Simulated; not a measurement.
# Layer-resolved density of states of two layers of Ta₂CF₂ MXene

The density of states of two layers of Ta₂CF₂ MXene, projected onto the atoms of each layer (PBE-D3(BJ), 24 × 24 k-points in the plane). Symbols along the top name the layers, the dashed line is the Fermi level. The brightest or darkest 1 % of values share one colour.

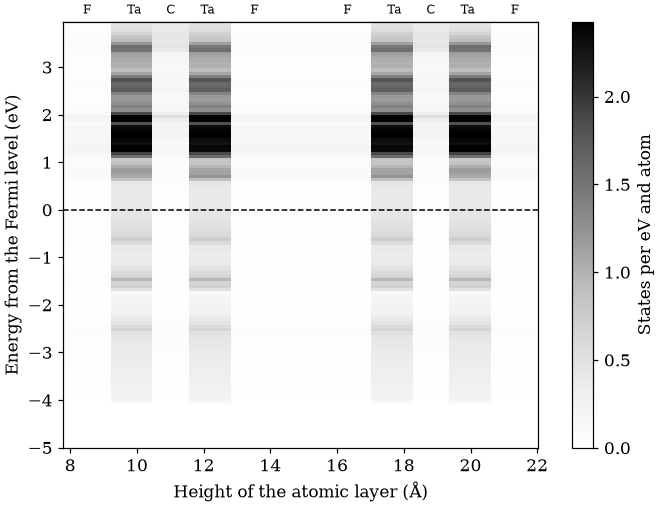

Within 1 eV of the Fermi level the Ta layers at 9.9, 12.1, 17.7 and 19.9 Å have the most states, 0.58 per eV and atom, and several layers, among them the C one at 11.0 Å, the fewest, 0.05. Spin–orbit coupling is left out. The sheet is a model: the run doesn't tell whether it can be made.

Unless a measurement is named, the values are calculated.

Measured cost: 5 min on 2 threads of Arm Neoverse N1, shared host (SCF and DOS, PBE-D3(BJ), Ta2CF2, 10 atoms, k-mesh 24×24×1, cutoff 600 eV).
